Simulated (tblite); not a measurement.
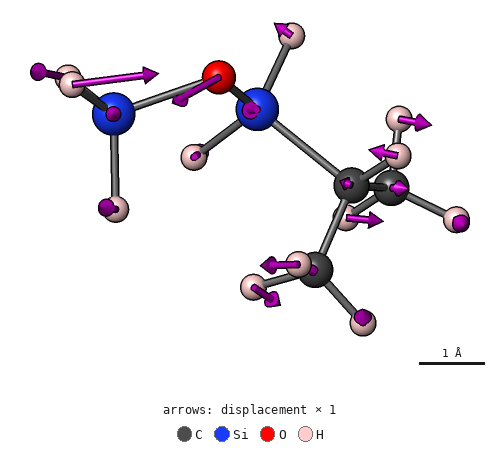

A relaxation of C3H12OSi2. The starting structure is drawn; purple arrows show the displacements, at their true length. The two geometries are superimposed by the best rigid fit.

The picture is a ball-and-stick view, seen at a tilt.

Theory: tblite, GFN2-xTB geometry optimisation, gas phase. 

**Describe the change and its energy.**

An H atom moves most after the best rigid fit: 1.37 Å. By element the largest moves are H 1.37 Å, O 1.25 Å, Si 0.59 Å, C 0.34 Å. Some distances before and after: Si–Si 2.739 → 3.212 Å, O–Si 1.724 → 1.617 Å, C–H 1.134 → 1.097 Å, C–C 1.494 → 1.528 Å. Among the angles between lasting bonds that change: Si–O–Si 105.9° → 165.5°, O–Si–H 113.6° → 105.7°, C–C–Si 104.2° → 111.1°. After 153 geometry steps the energy has fallen by 1.126 eV. Cost: 1.8 s on 1 thread of Arm Neoverse N1, with other jobs on the host.
